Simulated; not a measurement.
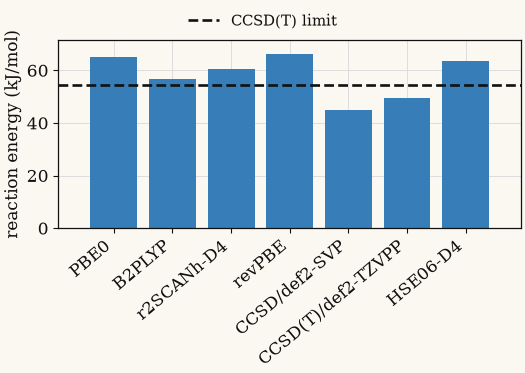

Electronic reaction energy of GeSiH₆Se ([SiH3][Se][GeH3]) + CH₆FNSi (CN[SiH2]F) → CH₈FGeNSi (C[N]([GeH3])[SiH2]F) + SiH₄Se ([SiH3][SeH]) (SMILES in brackets) at several levels (functionals in def2-TZVPP unless a basis is named), isolated molecules at PBE0-D4 triple-zeta geometries, minima by their frequencies, no zero-point or thermal terms. The line is frozen-core CCSD(T) at the basis limit (MP2 extrapolated from triple and quadruple zeta, plus CCSD(T) less MP2 in a smaller set). B2PLYP holds a correlation term that converges slowly with the basis, so part of the distance to the limit is basis error. No dispersion term is added to PBE0, B2PLYP and revPBE. The distance of CCSD/def2-SVP and CCSD(T)/def2-TZVPP to the limit includes basis error. The limit lies 4.8 kJ/mol from CCSD(T)/def2-TZVPP, so the line itself is uncertain by a part of that.

### What do zero-point energy and temperature add?

Zero-point change −9.0 kJ/mol; at 298.15 K and 1 bar the CCSD(T) limit plus thermal terms gives an enthalpy of reaction of 44.9 and a free energy of 49.5 kJ/mol (harmonic PBE0-D4 modes, ideal gas).

### Which level comes closest to the line (CCSD(T) limit), and which misses most?

Closest B2PLYP (56.6 kJ/mol), against 54.3 kJ/mol; farthest revPBE (66.2 kJ/mol).

Caveats: no scalar relativity up to krypton; outer-core shells are correlated without core-valence functions, which makes the correlated values less sure; one conformer of each flexible molecule.
